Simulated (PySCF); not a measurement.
**C₇H₃MoNO₅ (SMILES CC#[N]->[Mo](<-[C-]#[O+])(<-[C-]#[O+])(<-[C-]#[O+])(<-[C-]#[O+])<-[C-]#[O+]): density, localisation and related maps**

```xyz
17

Mo   -0.0057   -0.0003   -1.1906
N     0.0046    0.0006    0.9774
C     0.0085    0.0019    2.1330
C     0.0112    0.0037    3.5807
H    -0.7192   -0.7255    3.9609
H    -0.2541    1.0022    3.9579
H     1.0092   -0.2644    3.9573
C    -0.0141   -0.0032   -3.1794
O    -0.0185   -0.0065   -4.3293
C     2.0404   -0.0146   -1.2151
O     3.1841   -0.0228   -1.2589
C    -2.0514    0.0124   -1.1992
O    -3.1956    0.0178   -1.2326
C     0.0053    2.0455   -1.2099
O     0.0100    3.1895   -1.2474
C    -0.0183   -2.0465   -1.2035
O    -0.0250   -3.1905   -1.2411
```

Geometry: PBE0-D3(BJ)/def2-SVP; core potentials replace the inner electrons of Mo.

All numbers below come from CAM-B3LYP/def2-SVPD, SCF density, gas phase, scalar-relativistic core potentials on the heavy atoms (PySCF).

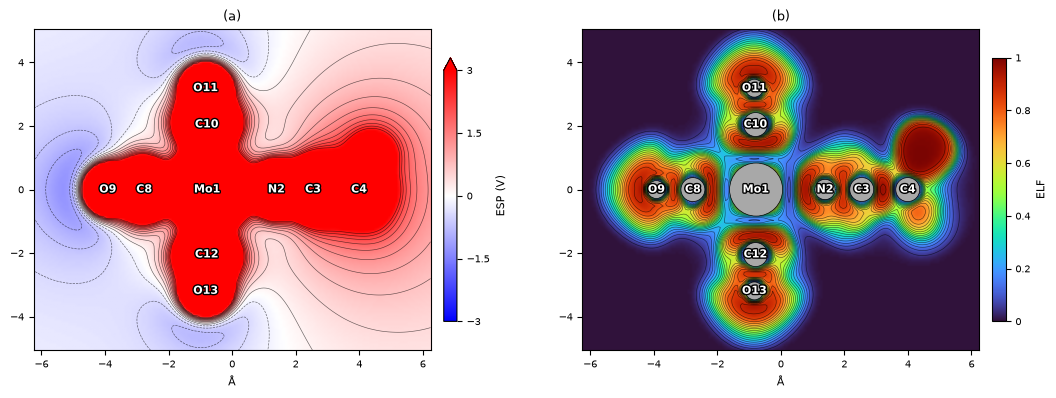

Figure 1. (a) molecular electrostatic potential; (b) ELF on the plane of atoms N2, Mo1 and C10. Grey discs cover the atomic cores in the ELF map.

### What do the fields say about this system?

Atoms in the plane: Mo, N, C and O.
C–O (1.14 Å): the ELF peaks at about 0.90 between the atoms (a short, multiple covalent bond).
C–N (1.16 Å): the ELF peaks at about 0.85 between the atoms (a short, multiple covalent bond).
C–C (1.45 Å): the ELF peaks at about 0.95 between the atoms: localised, covalent bonding.
C–Mo (1.99 Å): the ELF peaks at about 0.90 in the valence shell of C, 0.6 Å from its nucleus, and is about 0.20 at the midpoint.
Mo–N (2.17 Å): the ELF peaks at about 0.95 in the valence shell of N, 0.7 Å from its nucleus, and is about 0.10 at the midpoint.
The ELF also peaks beside O13, O9 and O11, away from the bonds: lone-pair regions.
In this plane, outside the dense part of the molecule, the potential is most negative (−1.2 V) near O9.

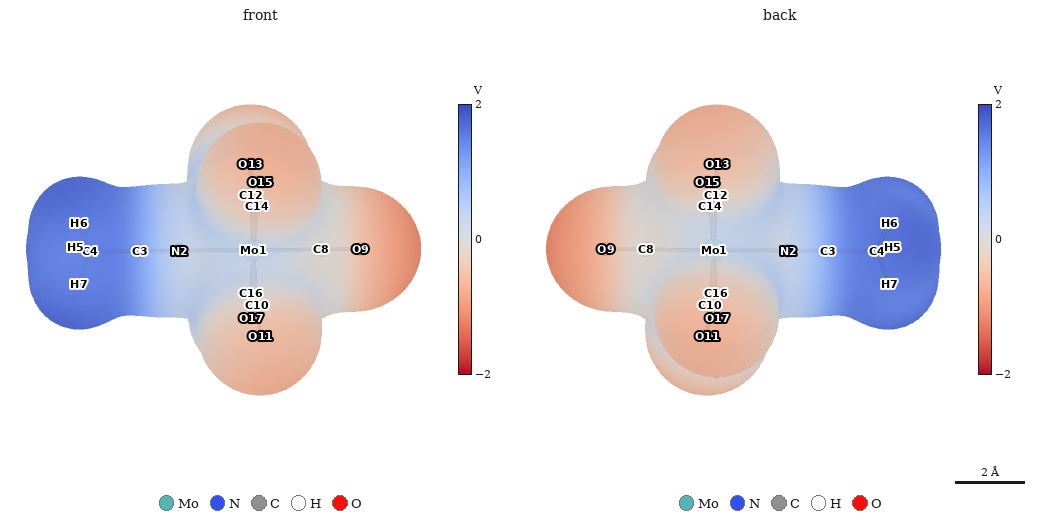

Figure 2. The molecular electrostatic potential painted on the density surface at 0.001 e/bohr³, seen from the front and from behind; the colour scale runs from red (negative) to blue (positive).

### Which sites attract a positive test charge, and which a negative one?

A positive charge is drawn to the negative regions and a negative charge to the positive ones. The most negative region (about −1.1 V, or −25 kcal/mol for a unit charge) lies over O9, the most positive (about +1.7 V, or +39 kcal/mol for a unit charge) over H5, H6 and H7. O9 is a likely acceptor of a hydrogen bond.

### How polar is the molecule by this calculation?

Its dipole moment is 8.29 D.

The TDDFT CAM-B3LYP/def2-SVPD run behind this (17 atoms in its input) took 2 min (wall time) on 2 threads of AMD EPYC 9R45, with a peak memory of 2.7 GiB. The host was shared with other jobs.
